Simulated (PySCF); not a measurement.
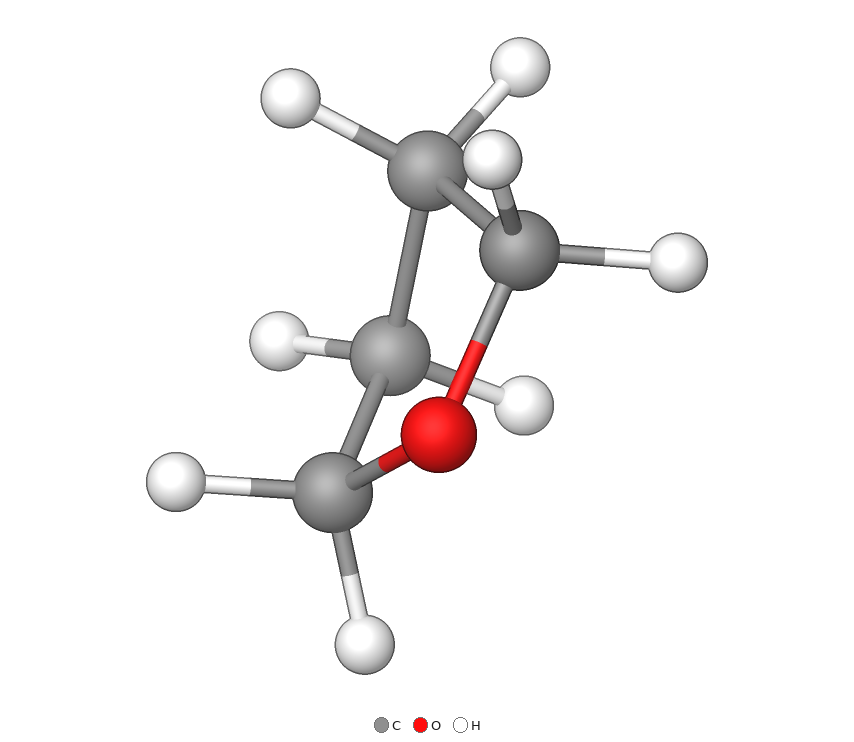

Every bond is drawn as one stick, whatever its order.

The computed structure is the end point of a PBE0-D3(BJ)/def2-SVP optimisation. No frequency run is at hand to confirm it as a minimum.

### Count the atoms of each element.

C₄H₈O, 13 atoms: 4 carbon, 8 hydrogen and 1 oxygen.

### Name some functional groups or characteristic bonds that it holds.

Among them: ether.

### Count the bonded pairs by element.

8 C–H, 3 C–C, 2 C–O.

### Describe its rings.

Independent rings (smallest set): 1 of 5 members.

Timing: the PBE0-D3(BJ)/def2-SVP geometry optimisation behind this (13 atoms in its input) took 45 s (wall time) on one thread (processor not recorded).
